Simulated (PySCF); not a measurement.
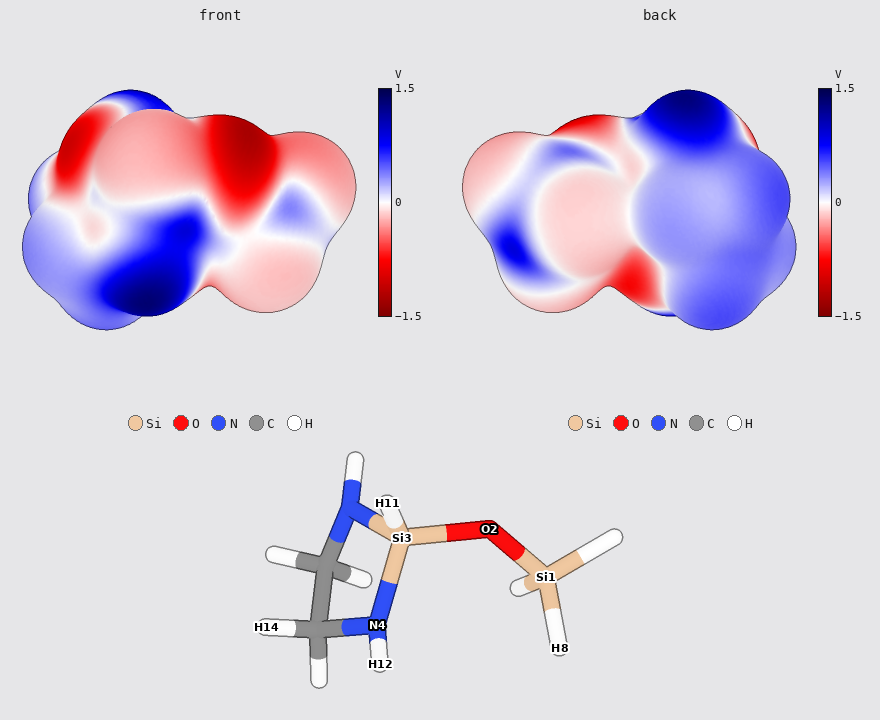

The picture shows: C₂H₁₀N₂OSi₂ (SMILES [SiH3]O[SiH]1NCCN1). The electrostatic potential painted on the density surface at 0.001 e/bohr³, seen from the front and from behind; red is negative and blue positive. The bare structure is drawn below in the same view.

Geometry: PBE0-D3(BJ)/def2-SVP.

The calculation used PBE0/pcSseg-1, SCF density, gas phase, non-relativistic (PySCF 2.14.0).

```yaml
atoms:
  - { symbol: Si, position_ang: [2.4995, 0.7636, -0.6800] }
  - { symbol: O, position_ang: [1.8295, 0.5394, 0.8292] }
  - { symbol: Si, position_ang: [0.3669, -0.1450, 1.2424] }
  - { symbol: N, position_ang: [-0.1202, -1.3037, 0.0493] }
  - { symbol: C, position_ang: [-1.4966, -1.0834, -0.3641] }
  - { symbol: C, position_ang: [-1.7507, 0.4166, -0.2040] }
  - { symbol: N, position_ang: [-1.0488, 0.8142, 1.0063] }
  - { symbol: H, position_ang: [3.0049, -0.5239, -1.2428] }
  - { symbol: H, position_ang: [1.5076, 1.3544, -1.6309] }
  - { symbol: H, position_ang: [3.6431, 1.7088, -0.5322] }
  - { symbol: H, position_ang: [0.5750, -0.5937, 2.6418] }
  - { symbol: H, position_ang: [0.2140, -2.2573, -0.0043] }
  - { symbol: H, position_ang: [-1.6613, -1.3873, -1.4118] }
  - { symbol: H, position_ang: [-2.2192, -1.6461, 0.2610] }
  - { symbol: H, position_ang: [-1.3798, 0.9496, -1.1035] }
  - { symbol: H, position_ang: [-2.8337, 0.6126, -0.1306] }
  - { symbol: H, position_ang: [-1.1498, 1.7813, 1.2852] }
```

Where is the surface potential most negative and most positive?

Answer. The most negative region (about −1.2 V) lies over O2, the most positive (about +1.3 V) over H12 and H17. O2 is a likely acceptor of a hydrogen bond.

What dipole moment does the calculation give?

Answer. Its dipole moment is 1.85 D.

Timing: the PBE0/pcSseg-1 NMR shielding run behind this (17 atoms in its input) took 60 s (wall time) on one thread of Arm Neoverse N1, with a peak memory of 1 GiB. The host was shared with other jobs.
